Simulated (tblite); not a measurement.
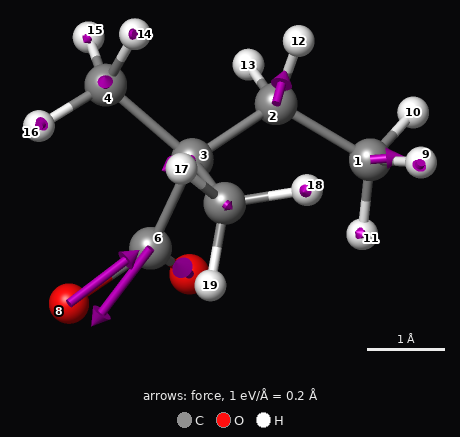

Starting geometry of C6H11O2 (charge −1) with the computed forces as purple arrows. A ball-and-stick model, seen at a tilt.

All numbers below come from GFN2-xTB geometry optimisation, gas phase in tblite 0.8.0. 

**What follows when this structure is relaxed?**

It isn't relaxed: the largest force vector, on a C atom, is 6.77 eV/Å. The final displacements have little in common with the starting forces (cosine between the two patterns 0.29). Over 160 geometry steps the energy falls by 134.9 kJ/mol. An O atom moves most after the best rigid fit: 1.58 Å. By element the largest moves are O 1.58 Å, H 1.14 Å, C 0.22 Å. Among the contacts that change: C–O 1.401 → 1.236 Å, C–C 1.487 → 1.612 Å, C–C 1.451 → 1.535 Å, C–O 1.283 → 1.238 Å. Bond angles that change, for instance: C–C–C 117.9° → 106.8°, C–C–H 118.2° → 109.3°, O–C–O 120.1° → 129.1°. Among other motions, groups turn about C–C by about 75°, C–C by about 70°.

The GFN2-xTB geometry optimisation behind this (19 atoms in its input) took 0.71 s (wall time) on one thread of Intel Xeon 6975P-C, with a peak memory of 0.18 GiB. The host was shared with other jobs.
